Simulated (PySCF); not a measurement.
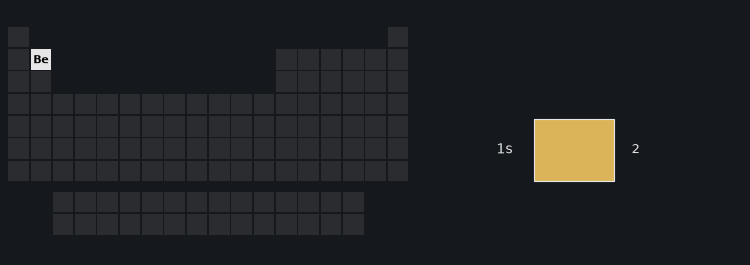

**Figure 1.** Left, the place of beryllium in the periodic table; right, the outer shells of the nominal configuration: a box for each of the 2l + 1 orbitals, shaded by the share of the shell that is filled, with the electron count at the right.

Atomic calculation for Be²⁺

- system: Be²⁺, configuration 1s2, multiplicity 1.
- method: unrestricted BP86, STO-3G, non-relativistic, point nucleus (PySCF)

## Input file
```python
from pyscf import gto, scf, dft, mp, cc
import basis_set_exchange as bse
mol = gto.M(atom="Be 0 0 0", charge=2, spin=0, symmetry="D2h",
            basis=gto.basis.parse(bse.get_basis("STO-3G", elements=["Be"], fmt="nwchem", header=False)))
mf = dft.UKS(mol, xc="B88,P86")
mf.irrep_nelec = {'Ag': (1, 1)}
mf.kernel()
```

The script is an equivalent of what the driver set up; the driver started from orbitals of its own, so the log can be shorter than this script's would be, and it computed the properties (radii, ⟨L²⟩, response) afterwards. It held the occupations shell by shell, which the script's counts by irreducible representation don't always enforce.

Launched within a batch (the task file carries these settings):
```bash
OMP_NUM_THREADS=1 python <driver script> TASK.json OUT
```

## Log (extracts)
```
damping factor = 0
level_shift factor = 0
DIIS = <class 'pyscf.scf.diis.CDIIS'>
diis_start_cycle = 1
diis_space = 10
diis_damp = 0
SCF conv_tol = 1e-09
SCF conv_tol_grad = None
number electrons alpha = 1  beta = 1
XC functionals = B88,P86
    A. D. Becke.,  Phys. Rev. A 38, 3098 (1988)
    J. P. Perdew.,  Phys. Rev. B 33, 8822 (1986)
cycle= 1 E= -13.4706226553682  delta_E= -0.000298  |g|= 0.00105  |ddm|= 0.0136
cycle= 2 E= -13.4706229228836  delta_E= -2.68e-07  |g|= 3.25e-05  |ddm|= 0.000408
cycle= 3 E= -13.4706229231387  delta_E= -2.55e-10  |g|= 8.14e-10  |ddm|= 1.22e-05
converged SCF energy = -13.4706229231387  <S^2> = -8.8817842e-16  2S+1 = 1
```

## Outcome

```tsv
quantity	value
outcome	converged
total energy	−13.470623 hartree
kinetic energy	13.172812 hartree
SCF iterations	3
hardware	1 thread of Intel Xeon, 54 GiB of memory available, shared host
```

## What is odd here

This input holds a deliberate oddity: minimal basis. The program ran to the end. Its numbers are those of this setting; this run alone doesn't show how far the oddity moves them.

The PySCF run behind this took 0.01 s of wall time on one thread of Intel Xeon 6975P-C. The machine was shared with other jobs. Work shared with other runs, such as the integrals, isn't counted.
